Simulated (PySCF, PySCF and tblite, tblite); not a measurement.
**C₅H₇BrFN: conformers and averaged spectra**

Aim: find the conformers of C₅H₇BrFN (`[H]/N=C(\C)C/C(F)=C/Br`), weigh them, and average their properties.

Computed with tblite 0.8.0 (tight binding) and PySCF 2.14.0 (DFT, with response routines of our own); each step states its level. Atoms count from 0 throughout.

### 1 The molecule as given

15 atoms, charge 0, multiplicity 1; geometry from: MMFF94s geometry.

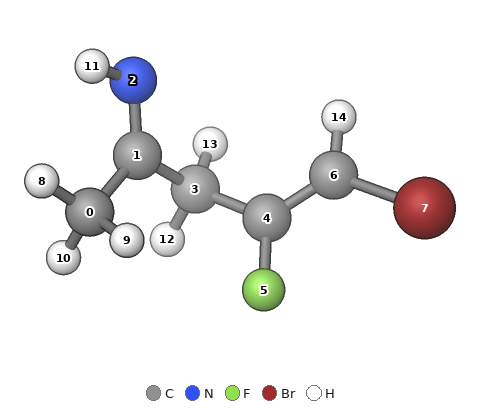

The starting geometry (carbon grey, nitrogen blue, fluorine green, bromine red, hydrogen white), atoms numbered.

### 2 GFN2-xTB relaxation, conformer 1

The job: settings as JSON, then the geometry in Å.

```
{"job": {"xc": "GFN2-xTB", "basis": "xTB", "kind": "relax"}, "charge": 0, "multiplicity": 1}
C     -1.853500     0.341200     0.562500
C     -0.908300    -0.105700    -0.516300
N     -1.010100     0.282300    -1.731400
C      0.245200    -1.007400    -0.127900
C      1.301300    -0.185600     0.542200
F      1.144100     0.103300     1.846400
C      2.389700     0.265700    -0.109600
Br     3.738900     1.285400     0.670300
H     -2.749700     0.790600     0.121900
H     -1.374600     1.081900     1.205700
H     -2.166800    -0.514200     1.170500
H     -1.831800     0.905600    -1.844100
H     -0.116600    -1.782800     0.582300
H      0.631500    -1.522900    -1.015400
H      2.556100     0.070400    -1.155400
```

Run with:

```
$ OMP_NUM_THREADS=1 python ens_run.py task.json out
```

The driver reads the study from task.json and runs its stages one after another.

What it wrote:

```text
step      E/eV     max force
  0    -706.31680    1.559
  1    -706.35192    1.471
  2    -706.37916    0.329
  3    -706.38886    0.327
  4    -706.40428    0.486
  5    -706.40956    0.260
  6    -706.41561    0.261
  7    -706.42035    0.227
  8    -706.42342    0.181
  9    -706.42621    0.129
 10    -706.42838    0.139
 11    -706.42971    0.119
 12    -706.43048    0.074
 13    -706.43113    0.078
 14    -706.43171    0.079
 15    -706.43211    0.062
 16    -706.43235    0.030
 17    -706.43235    0.030
 18    -706.43245    0.026
 19    -706.43265    0.044
 20    -706.43272    0.041
 21    -706.43287    0.053
 22    -706.43330    0.098
 23    -706.43352    0.079
 24    -706.43378    0.043
 25    -706.43407    0.054
 26    -706.43437    0.062
 27    -706.43468    0.055
 28    -706.43500    0.046
 29    -706.43532    0.052
 30    -706.43556    0.056
 31    -706.43577    0.041
 32    -706.43603    0.045
 33    -706.43640    0.065
 34    -706.43684    0.070
 35    -706.43724    0.054
 36    -706.43755    0.041
 37    -706.43780    0.042
 38    -706.43805    0.049
 39    -706.43827    0.044
 40    -706.43847    0.045
 41    -706.43870    0.046
 42    -706.43901    0.066
 43    -706.43932    0.056
 44    -706.43954    0.031
 45    -706.43967    0.038
 46    -706.43978    0.047
 47    -706.43990    0.045
 48    -706.44009    0.027
 49    -706.44018    0.032
 50    -706.44032    0.038
 51    -706.44049    0.048
 52    -706.44067    0.035
 53    -706.44081    0.023
 54    -706.44090    0.022
 55    -706.44097    0.027
 56    -706.44106    0.028
 57    -706.44117    0.023
 58    -706.44129    0.027
 59    -706.44141    0.038
 60    -706.44155    0.040
 61    -706.44176    0.041
 62    -706.44204    0.036
 63    -706.44217    0.030
 64    -706.44225    0.022
 65    -706.44232    0.022
 66    -706.44241    0.023
 67    -706.44249    0.027
 68    -706.44253    0.018
 69    -706.44255    0.010
 70    -706.44256    0.009
 71    -706.44257    0.010
 72    -706.44259    0.015
 73    -706.44261    0.016
 74    -706.44263    0.013
 75    -706.44265    0.010
 76    -706.44267    0.013
 77    -706.44270    0.021
 78    -706.44275    0.029
 79    -706.44283    0.033
 80    -706.44291    0.027
 81    -706.44298    0.019
 82    -706.44304    0.018
 83    -706.44310    0.020
 84    -706.44316    0.021
 85    -706.44321    0.022
 86    -706.44327    0.021
 87    -706.44331    0.018
 88    -706.44336    0.022
 89    -706.44340    0.021
 90    -706.44346    0.019
 91    -706.44350    0.019
 92    -706.44354    0.023
 93    -706.44358    0.021
 94    -706.44362    0.016
 95    -706.44366    0.017
 96    -706.44371    0.015
 97    -706.44374    0.011
 98    -706.44375    0.009
 99    -706.44377    0.007
100    -706.44378    0.007
101    -706.44378    0.006
102    -706.44379    0.002
```

The energy fell by 0.127 eV, and the atoms moved 0.19 Å (root mean square).

**GFN2-xTB relaxation, conformer 2**

The job: settings as JSON, then the geometry in Å.

```
{"job": {"xc": "GFN2-xTB", "basis": "xTB", "kind": "relax"}, "charge": 0, "multiplicity": 1}
C      1.521500     0.637600     0.535400
C      1.041300    -0.353100    -0.502800
N      1.790400    -0.666600    -1.511400
C     -0.308500    -1.010700    -0.326000
C     -1.385900     0.018800    -0.303900
F     -1.534600     0.787800    -1.419300
C     -2.203500     0.228100     0.723300
Br    -3.538600     1.509700     0.788800
H      2.595100     0.804300     0.455200
H      1.286700     0.263500     1.543100
H      0.991400     1.588800     0.381900
H      2.657200    -0.138000    -1.509000
H     -0.488200    -1.719200    -1.129400
H     -0.282400    -1.593300     0.612600
H     -2.146400    -0.349800     1.639700
```

What it wrote:

```text
step      E/eV     max force
  0    -706.22844    2.621
  1    -706.27801    2.650
  2    -706.33063    0.338
  3    -706.34364    0.287
  4    -706.36476    0.246
  5    -706.37007    0.219
  6    -706.37919    0.201
  7    -706.38309    0.209
  8    -706.38674    0.135
  9    -706.39012    0.120
 10    -706.39323    0.142
 11    -706.39500    0.111
 12    -706.39608    0.078
 13    -706.39689    0.086
 14    -706.39754    0.072
 15    -706.39796    0.044
 16    -706.39821    0.032
 17    -706.39821    0.032
 18    -706.39830    0.024
 19    -706.39850    0.040
 20    -706.39857    0.047
 21    -706.39874    0.052
 22    -706.39904    0.042
 23    -706.39922    0.044
 24    -706.39942    0.035
 25    -706.39960    0.057
 26    -706.39975    0.040
 27    -706.39987    0.026
 28    -706.39997    0.026
 29    -706.40007    0.029
 30    -706.40018    0.028
 31    -706.40029    0.028
 32    -706.40041    0.035
 33    -706.40057    0.038
 34    -706.40077    0.045
 35    -706.40101    0.046
 36    -706.40127    0.048
 37    -706.40155    0.049
 38    -706.40180    0.049
 39    -706.40201    0.038
 40    -706.40217    0.037
 41    -706.40232    0.034
 42    -706.40249    0.043
 43    -706.40270    0.053
 44    -706.40292    0.043
 45    -706.40314    0.034
 46    -706.40336    0.035
 47    -706.40355    0.035
 48    -706.40369    0.028
 49    -706.40377    0.021
 50    -706.40382    0.020
 51    -706.40388    0.026
 52    -706.40394    0.021
 53    -706.40398    0.013
 54    -706.40400    0.013
 55    -706.40402    0.013
 56    -706.40405    0.017
 57    -706.40408    0.015
 58    -706.40411    0.019
 59    -706.40415    0.025
 60    -706.40421    0.025
 61    -706.40428    0.026
 62    -706.40434    0.023
 63    -706.40439    0.018
 64    -706.40443    0.017
 65    -706.40448    0.017
 66    -706.40453    0.020
 67    -706.40457    0.018
 68    -706.40461    0.017
 69    -706.40463    0.013
 70    -706.40465    0.009
 71    -706.40465    0.008
 72    -706.40466    0.006
 73    -706.40466    0.008
 74    -706.40467    0.007
 75    -706.40468    0.007
 76    -706.40468    0.007
 77    -706.40469    0.008
 78    -706.40470    0.010
 79    -706.40470    0.008
 80    -706.40471    0.009
 81    -706.40472    0.008
 82    -706.40472    0.008
 83    -706.40473    0.010
 84    -706.40473    0.009
 85    -706.40474    0.004
```

Relaxing gained 0.176 eV and moved the atoms by 0.13 Å on average (rms).

### 3 Shieldings, conformer 1: PBE0/pcSseg-1 in benzene

The job: settings as JSON, then the geometry in Å.

```
{"job": {"xc": "PBE0", "basis": "pcSseg-1", "solvent": "benzene", "kind": "nmr", "pop": true}, "charge": 0, "multiplicity": 1}
C     -1.832542     0.340804     0.583372
C     -0.914160    -0.110178    -0.511760
N     -0.963854     0.195848    -1.728374
C      0.219670    -1.022202    -0.081774
C      1.312089    -0.191087     0.514532
F      1.156581     0.055007     1.830601
C      2.335909     0.319421    -0.153196
Br     3.660551     1.402143     0.639177
H     -2.536034     1.089340     0.223904
H     -1.258767     0.756846     1.409705
H     -2.391589    -0.513014     0.965385
H     -1.720386     0.822609    -1.993295
H     -0.131822    -1.733281     0.667358
H      0.595564    -1.547109    -0.958006
H      2.464376     0.142842    -1.206114
```

What it wrote:

```text
coarse grid: 60960 points
cycle   1  E = -2922.3828639859  dE = -1.445e-01  |g| = 8.873e-01  |ddm| = 3.618e+00
cycle   2  E = -2922.3225211516  dE =  6.034e-02  |g| = 8.956e-01  |ddm| = 1.183e+00
cycle   3  E = -2922.4411060691  dE = -1.186e-01  |g| = 2.947e-01  |ddm| = 8.653e-01
cycle   4  E = -2922.4573612839  dE = -1.626e-02  |g| = 7.745e-02  |ddm| = 2.370e-01
cycle   5  E = -2922.4584969698  dE = -1.136e-03  |g| = 2.070e-02  |ddm| = 7.175e-02
cycle   6  E = -2922.4585659456  dE = -6.898e-05  |g| = 5.371e-03  |ddm| = 1.881e-02
cycle   7  E = -2922.4585712409  dE = -5.295e-06  |g| = 1.176e-03  |ddm| = 5.516e-03
final grid: 129320 points
cycle   8  E = -2922.4586041305  dE =  4.115e-07  |g| = 1.815e-03  |ddm| = 3.276e-03
cycle   9  E = -2922.4586027079  dE =  1.423e-06  |g| = 3.063e-03  |ddm| = 3.974e-03
cycle  10  E = -2922.4586049484  dE = -2.240e-06  |g| = 1.899e-04  |ddm| = 2.452e-03
cycle  11  E = -2922.4586049565  dE = -8.144e-09  |g| = 2.587e-05  |ddm| = 1.976e-04
cycle  12  E = -2922.4586049566  dE = -7.776e-11  |g| = 5.007e-06  |ddm| = 2.152e-05
converged SCF energy = -2922.4586049566

GIAO shielding tensors (ppm)
atom      isotropic    diamagn.    paramagn.     s11        s22        s33       span
  0 C      156.583     250.415     -93.832    134.403    146.055    189.290     54.887
  1 C        5.455     253.469    -248.014   -110.934     -2.277    129.576    240.510
  2 N      -75.101     322.880    -397.981   -367.490    -56.745    198.933    566.423
  3 C      137.677     249.723    -112.046    124.302    136.000    152.727     28.425
  4 C       12.775     251.264    -238.489    -93.149     60.035     71.439    164.588
  5 F      263.288     474.382    -211.094    173.569    263.073    353.221    179.652
  6 C       80.735     253.360    -172.625      6.092    103.970    132.143    126.050
  7 Br    2242.224    3120.388    -878.164   1712.368   2192.989   2821.314   1108.945
  8 H       30.002      29.870       0.131     26.635     28.015     35.355      8.720
  9 H       29.080      30.493      -1.412     24.536     30.556     32.149      7.612
 10 H       29.472      28.865       0.607     26.219     27.879     34.317      8.098
 11 H       21.320      32.401     -11.081     14.024     24.554     25.383     11.359
 12 H       28.482      30.287      -1.805     26.619     27.375     31.453      4.834
 13 H       28.417      31.283      -2.866     25.240     27.864     32.146      6.906
 14 H       25.964      30.336      -4.372     20.047     26.097     31.748     11.701
```

Wall time 36 s (1 thread of AMD EPYC 7B13, shared host); peak memory 1.1 GiB.

Key values: HOMO -7.03 eV, LUMO -0.50 eV; dipole 2.92 D.

The fields below are evaluated on a grid from the run's orbitals.

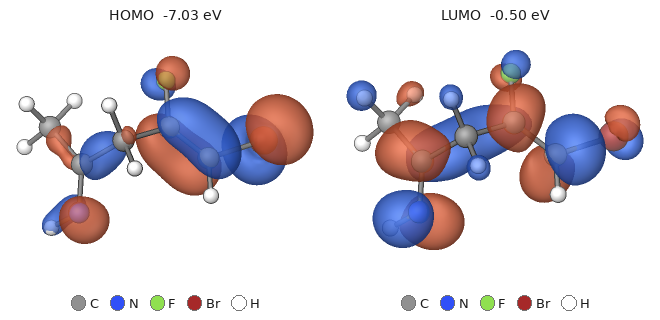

PBE0/pcSseg-1 orbitals near the gap, drawn at the value that encloses 70 % of each; the two colours are the two signs.

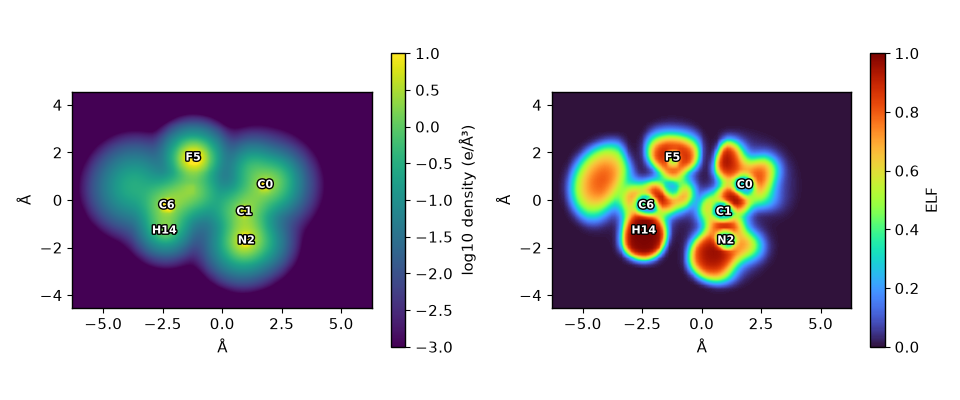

Density (left) and ELF (right) in a plane through or near 6 of the atoms.

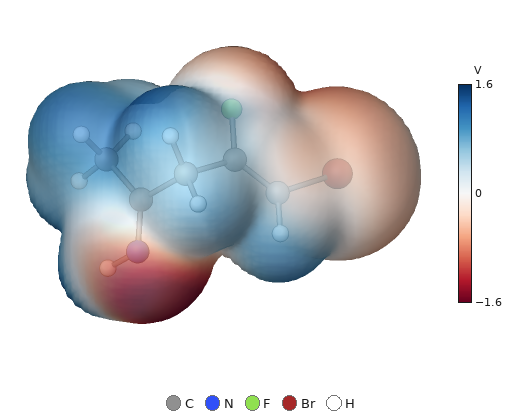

The potential that a unit positive charge feels on the 0.002 e/bohr³ surface, from -1.60 V near N2 to 1.40 V near H11.

### 4 Shieldings, conformer 2: PBE0/pcSseg-1 in benzene

The job: settings as JSON, then the geometry in Å.

```
{"job": {"xc": "PBE0", "basis": "pcSseg-1", "solvent": "benzene", "kind": "nmr", "pop": false}, "charge": 0, "multiplicity": 1}
C      1.416887     0.667951     0.534295
C      1.086236    -0.366408    -0.502403
N      1.815407    -0.757913    -1.444794
C     -0.284087    -1.005397    -0.381953
C     -1.366993     0.017192    -0.277131
F     -1.527160     0.752243    -1.390872
C     -2.122411     0.243067     0.788996
Br    -3.463993     1.572516     0.852918
H      2.464307     0.956955     0.475036
H      1.203779     0.289021     1.532097
H      0.803734     1.554419     0.374471
H      2.734741    -0.325891    -1.500582
H     -0.441200    -1.613299    -1.275418
H     -0.304434    -1.647716     0.499377
H     -2.019226    -0.328752     1.694050
```

What it wrote:

```text
coarse grid: 60960 points
cycle   1  E = -2922.3834928620  dE = -1.441e-01  |g| = 8.873e-01  |ddm| = 3.633e+00
cycle   2  E = -2922.3227896031  dE =  6.070e-02  |g| = 9.003e-01  |ddm| = 1.300e+00
cycle   3  E = -2922.4424137701  dE = -1.196e-01  |g| = 2.948e-01  |ddm| = 9.531e-01
cycle   4  E = -2922.4583613984  dE = -1.595e-02  |g| = 7.513e-02  |ddm| = 2.443e-01
cycle   5  E = -2922.4594208142  dE = -1.059e-03  |g| = 1.993e-02  |ddm| = 7.016e-02
cycle   6  E = -2922.4594854848  dE = -6.467e-05  |g| = 5.390e-03  |ddm| = 1.790e-02
cycle   7  E = -2922.4594906228  dE = -5.138e-06  |g| = 1.144e-03  |ddm| = 5.548e-03
final grid: 129320 points
cycle   8  E = -2922.4594440144  dE =  4.246e-07  |g| = 1.825e-03  |ddm| = 3.461e-03
cycle   9  E = -2922.4594425018  dE =  1.513e-06  |g| = 3.122e-03  |ddm| = 4.253e-03
cycle  10  E = -2922.4594448459  dE = -2.344e-06  |g| = 1.842e-04  |ddm| = 2.653e-03
cycle  11  E = -2922.4594448536  dE = -7.773e-09  |g| = 2.564e-05  |ddm| = 1.974e-04
cycle  12  E = -2922.4594448537  dE = -7.230e-11  |g| = 4.523e-06  |ddm| = 2.214e-05
converged SCF energy = -2922.4594448537

GIAO shielding tensors (ppm)
atom      isotropic    diamagn.    paramagn.     s11        s22        s33       span
  0 C      158.200     250.795     -92.595    140.337    148.158    186.105     45.768
  1 C        7.596     252.914    -245.317   -106.112      0.820    128.081    234.193
  2 N      -84.618     319.831    -404.449   -377.605    -73.705    197.455    575.061
  3 C      136.450     250.297    -113.847    116.707    136.668    155.976     39.269
  4 C       13.087     250.532    -237.444    -93.122     57.270     75.114    168.235
  5 F      266.978     474.667    -207.688    165.447    258.864    376.624    211.177
  6 C       79.906     253.641    -173.736      4.852    105.469    129.396    124.544
  7 Br    2233.410    3120.258    -886.848   1704.208   2166.847   2829.175   1124.967
  8 H       30.008      29.970       0.038     26.470     28.170     35.384      8.915
  9 H       29.645      30.551      -0.906     25.800     29.779     33.356      7.557
 10 H       29.329      30.383      -1.053     24.760     30.553     32.676      7.916
 11 H       21.090      31.796     -10.706     13.516     24.273     25.482     11.966
 12 H       28.197      29.944      -1.747     24.631     27.344     32.616      7.985
 13 H       28.466      30.916      -2.450     25.688     28.381     31.327      5.639
 14 H       26.052      30.318      -4.266     20.588     25.952     31.616     11.027
```

It took 25 s on 1 thread of AMD EPYC 7B13, shared host; peak memory 1.1 GiB.

This run: HOMO -7.14 eV, LUMO -0.33 eV; dipole 3.37 D.

### 5 Couplings, conformer 1: B3LYP/6-31G*+pcJ-1

The job: settings as JSON, then the geometry in Å.

```
{"job": {"xc": "B3LYP", "basis": {"default": "6-31G*", "H": "pcJ-1", "F": "pcJ-1"}, "nuclei": ["H", "F", "P", "Si", "B"], "kind": "j"}, "charge": 0, "multiplicity": 1}
C     -1.832542     0.340804     0.583372
C     -0.914160    -0.110178    -0.511760
N     -0.963854     0.195848    -1.728374
C      0.219670    -1.022202    -0.081774
C      1.312089    -0.191087     0.514532
F      1.156581     0.055007     1.830601
C      2.335909     0.319421    -0.153196
Br     3.660551     1.402143     0.639177
H     -2.536034     1.089340     0.223904
H     -1.258767     0.756846     1.409705
H     -2.391589    -0.513014     0.965385
H     -1.720386     0.822609    -1.993295
H     -0.131822    -1.733281     0.667358
H      0.595564    -1.547109    -0.958006
H      2.464376     0.142842    -1.206114
```

What it wrote:

```text
coarse grid: 60960 points
cycle   1  E = -2923.0989065084  dE = -1.954e-02  |g| = 6.404e-01  |ddm| = 3.611e+00
cycle   2  E = -2922.9935140045  dE =  1.054e-01  |g| = 9.782e-01  |ddm| = 1.340e+00
cycle   3  E = -2923.1752347160  dE = -1.817e-01  |g| = 1.761e-01  |ddm| = 8.629e-01
cycle   4  E = -2923.1821478342  dE = -6.913e-03  |g| = 5.706e-02  |ddm| = 1.869e-01
cycle   5  E = -2923.1828162158  dE = -6.684e-04  |g| = 1.966e-02  |ddm| = 5.703e-02
cycle   6  E = -2923.1828791692  dE = -6.295e-05  |g| = 5.600e-03  |ddm| = 1.839e-02
cycle   7  E = -2923.1828860131  dE = -6.844e-06  |g| = 1.594e-03  |ddm| = 6.666e-03
final grid: 129320 points
cycle   8  E = -2923.1828954068  dE =  1.173e-06  |g| = 2.755e-03  |ddm| = 4.502e-03
cycle   9  E = -2923.1828908227  dE =  4.584e-06  |g| = 5.118e-03  |ddm| = 6.719e-03
cycle  10  E = -2923.1828972241  dE = -6.401e-06  |g| = 2.990e-04  |ddm| = 4.389e-03
cycle  11  E = -2923.1828972389  dE = -1.480e-08  |g| = 4.137e-05  |ddm| = 2.447e-04
cycle  12  E = -2923.1828972391  dE = -2.656e-10  |g| = 7.793e-06  |ddm| = 3.861e-05
converged SCF energy = -2923.1828972391

Indirect spin-spin couplings (Hz)
  i      j    bonds     total        FC       PSO       DSO        SD
  5 F    8 H    5      0.558     0.544     0.652    -0.594    -0.044
  5 F    9 H    5      3.834     3.359    -1.577     1.986     0.066
  5 F   12 H    3     14.018    13.705     0.264     0.644    -0.595
  5 F   13 H    3     31.334    33.108    -0.127    -1.646    -0.001
  5 F   14 H    3     24.231    28.930    -3.519    -1.944     0.765
  8 H    9 H    2    -13.510   -13.093     1.971    -2.388         -
  8 H   10 H    2    -14.350   -13.908     2.094    -2.535         -
  8 H   11 H    4     -0.459    -0.896    -1.338     1.775         -
  8 H   12 H    4      0.521     0.928     1.058    -1.465         -
  8 H   13 H    4      1.894     2.392     1.204    -1.702         -
  8 H   14 H    6     -0.183    -0.049     0.515    -0.649         -
  9 H   10 H    2    -19.741   -19.463     1.944    -2.222         -
  9 H   11 H    4     -2.555    -2.122     0.880    -1.313         -
  9 H   12 H    4     -0.452    -0.682    -0.295     0.525         -
 10 H   11 H    4     -2.896    -2.522     0.750    -1.124         -
 10 H   13 H    4     -0.804    -0.504     0.813    -1.112         -
 11 H   13 H    4     -0.627     0.122     1.336    -2.085         -
 11 H   14 H    6     -0.223    -0.163     0.435    -0.495         -
 12 H   13 H    2    -12.763   -12.497     1.678    -1.944         -
 12 H   14 H    4     -0.768    -0.510     0.958    -1.216         -
 13 H   14 H    4      0.536    -0.322    -1.138     1.996         -
```

It took 37 s on 1 thread of AMD EPYC 7B13, shared host; peak memory 1.1 GiB.

In short: HOMO -6.63 eV, LUMO -0.53 eV; dipole 2.55 D.

### 6 Couplings, conformer 2: B3LYP/6-31G*+pcJ-1

The job: settings as JSON, then the geometry in Å.

```
{"job": {"xc": "B3LYP", "basis": {"default": "6-31G*", "H": "pcJ-1", "F": "pcJ-1"}, "nuclei": ["H", "F", "P", "Si", "B"], "kind": "j"}, "charge": 0, "multiplicity": 1}
C      1.416887     0.667951     0.534295
C      1.086236    -0.366408    -0.502403
N      1.815407    -0.757913    -1.444794
C     -0.284087    -1.005397    -0.381953
C     -1.366993     0.017192    -0.277131
F     -1.527160     0.752243    -1.390872
C     -2.122411     0.243067     0.788996
Br    -3.463993     1.572516     0.852918
H      2.464307     0.956955     0.475036
H      1.203779     0.289021     1.532097
H      0.803734     1.554419     0.374471
H      2.734741    -0.325891    -1.500582
H     -0.441200    -1.613299    -1.275418
H     -0.304434    -1.647716     0.499377
H     -2.019226    -0.328752     1.694050
```

What it wrote:

```text
coarse grid: 60960 points
cycle   1  E = -2923.0979553042  dE = -1.780e-02  |g| = 6.442e-01  |ddm| = 3.633e+00
cycle   2  E = -2922.9877414126  dE =  1.102e-01  |g| = 9.997e-01  |ddm| = 1.479e+00
cycle   3  E = -2923.1763210593  dE = -1.886e-01  |g| = 1.716e-01  |ddm| = 9.520e-01
cycle   4  E = -2923.1827647434  dE = -6.444e-03  |g| = 5.415e-02  |ddm| = 1.811e-01
cycle   5  E = -2923.1833992663  dE = -6.345e-04  |g| = 1.815e-02  |ddm| = 5.629e-02
cycle   6  E = -2923.1834502447  dE = -5.098e-05  |g| = 5.524e-03  |ddm| = 1.588e-02
cycle   7  E = -2923.1834563395  dE = -6.095e-06  |g| = 1.348e-03  |ddm| = 6.096e-03
final grid: 129320 points
cycle   8  E = -2923.1834009513  dE =  9.875e-07  |g| = 2.453e-03  |ddm| = 4.301e-03
cycle   9  E = -2923.1833968292  dE =  4.122e-06  |g| = 4.717e-03  |ddm| = 6.796e-03
cycle  10  E = -2923.1834024594  dE = -5.630e-06  |g| = 2.618e-04  |ddm| = 4.424e-03
cycle  11  E = -2923.1834024709  dE = -1.153e-08  |g| = 3.440e-05  |ddm| = 2.583e-04
cycle  12  E = -2923.1834024711  dE = -2.065e-10  |g| = 8.727e-06  |ddm| = 3.695e-05
converged SCF energy = -2923.1834024711

Indirect spin-spin couplings (Hz)
  i      j    bonds     total        FC       PSO       DSO        SD
  5 F    9 H    5      0.287     0.119     0.957    -0.646    -0.144
  5 F   10 H    5      1.068     0.264     0.243     1.089    -0.527
  5 F   11 H    5     -0.298    -0.156     0.588    -0.730    -0.001
  5 F   12 H    3      4.717     3.944     0.800     0.315    -0.342
  5 F   13 H    3     37.038    39.312    -0.552    -1.774     0.052
  5 F   14 H    3     21.514    26.517    -3.724    -1.961     0.681
  8 H    9 H    2    -12.857   -12.432     2.069    -2.494         -
  8 H   10 H    2    -15.159   -14.815     1.974    -2.318         -
  8 H   11 H    4     -0.507    -0.944    -1.338     1.774         -
  8 H   12 H    4      1.473     1.980     1.201    -1.707         -
  8 H   13 H    4     -0.665    -0.320     0.918    -1.263         -
  9 H   10 H    2    -18.993   -18.792     1.917    -2.118         -
  9 H   11 H    4     -2.258    -1.786     0.953    -1.425         -
  9 H   14 H    6      0.677     0.070    -0.778     1.385         -
 10 H   11 H    4     -3.019    -2.720     0.646    -0.945         -
 10 H   12 H    4     -0.800    -0.428     1.020    -1.392         -
 10 H   13 H    4     -1.650    -1.481     0.679    -0.848         -
 11 H   12 H    4     -0.527     0.259     1.334    -2.120         -
 11 H   13 H    4     -3.136    -2.440     1.259    -1.955         -
 11 H   14 H    6     -0.358    -0.111     0.667    -0.915         -
 12 H   13 H    2    -15.341   -15.154     1.642    -1.829         -
 12 H   14 H    4     -1.939    -1.792     0.744    -0.891         -
 13 H   14 H    4      1.212     0.297    -1.248     2.163         -
```

Run time: 37 s. Hardware: 1 thread of AMD EPYC 7B13, shared host; peak memory 1.1 GiB.

Key values: HOMO -6.76 eV, LUMO -0.39 eV; dipole 2.96 D.

[end of part 1 of 2]
